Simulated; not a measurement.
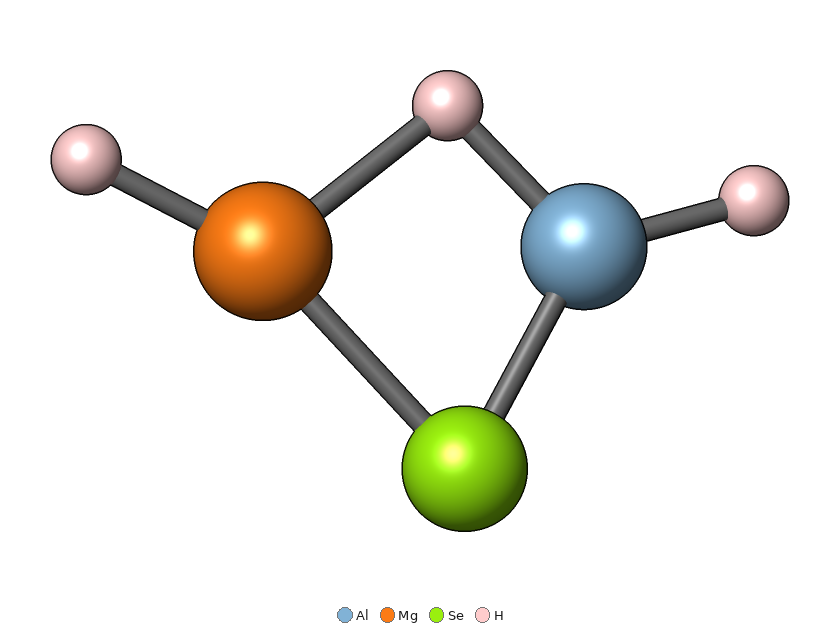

A ball-and-stick model of a molecule.

> What is the molecular formula?

AlH3MgSe, 6 atoms: 1 aluminium, 3 hydrogen, 1 magnesium and 1 selenium.

> How many sets of symmetry-equivalent atoms are there?

6: 1 Al, 1 Mg, 1 Se, 1 H, 1 H, 1 H.

More results for the same structure follow; atom numbers are the same in all pictures, views and colours differ. The geometry was computed by an optimisation with PBE0-D4/def2-TZVP. No frequency run is at hand to confirm it as a minimum.

## Geometry

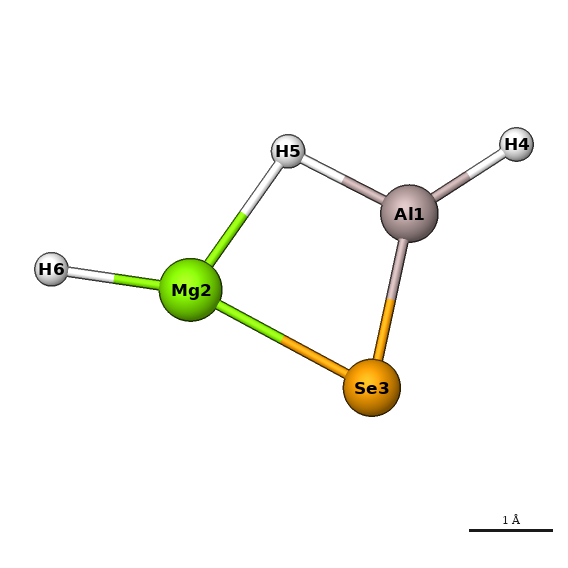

The atoms are numbered. No frequency run is at hand to confirm it as a minimum.

What are the angles Se3–Al1–H4, Se3–Al1–H5, H4–Al1–H5, Se3–Mg2–H5, Se3–Mg2–H6, H5–Mg2–H6, Al1–Se3–Mg2, Al1–H5–Mg2?

| angle | degrees |
| --- | --- |
| Se3–Al1–H4 | 136.3 |
| Se3–Al1–H5 | 105.7 |
| H4–Al1–H5 | 117.9 |
| Se3–Mg2–H5 | 84.9 |
| Se3–Mg2–H6 | 159.1 |
| H5–Mg2–H6 | 115.9 |
| Al1–Se3–Mg2 | 73.0 |
| Al1–H5–Mg2 | 96.3 |

## Electronic properties

No frequency run is at hand to confirm it as a minimum. Method: RKS PBE0-D4/def2-TZVPP.

> Give the LUMO energy (Kohn–Sham orbital) at this level.

−1.87 eV.

> What is the HOMO energy (Kohn–Sham orbital)?

−7.39 eV.

## Charges

The questions are on Mulliken charges. No frequency run is at hand to confirm it as a minimum. Properties computed with RKS PBE0-D4/def2-TZVP.

Give the Mulliken charges atom by atom.

```csv
atom,value (e)
Al1,0.37
Mg2,0.44
Se3,−0.46
H4,−0.07
H5,−0.15
H6,−0.14
```

## Dipole moment

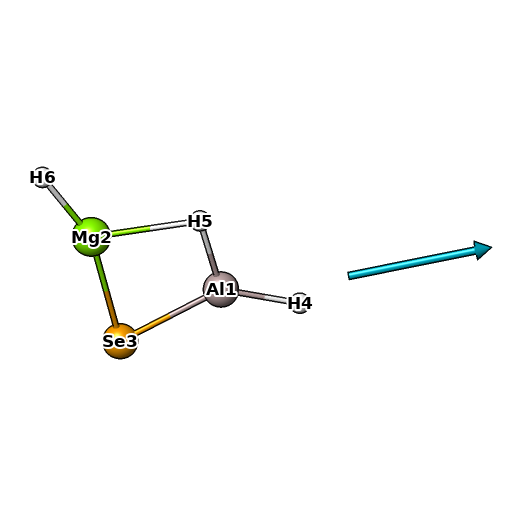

The arrow beside the molecule shows the direction of the dipole moment, from the negative to the positive end (its length means nothing). No frequency run is at hand to confirm it as a minimum. Level of theory: RKS PBE0-D4/def2-TZVP.

> How large is the dipole moment?

1.77 D; it points from the side of H6 to the side of H4 (the outermost atoms at the two ends).

Mulliken values depend strongly on the basis set and can even reverse the polarity of a bond.

Wall times with 6 atoms in the input: PBE0-D4/def2-TZVPP, 2.8 s; PBE0-D4/def2-TZVP, 24 s. They ran on 2 threads of Arm Neoverse V2. Launch command: `dft run in.yaml --threads 2 --pin off --events-out ev --progress --plain --max-ram 4352MiB`. Each time covers all that its run computed. The hosts were shared with other jobs. The program was a development build.
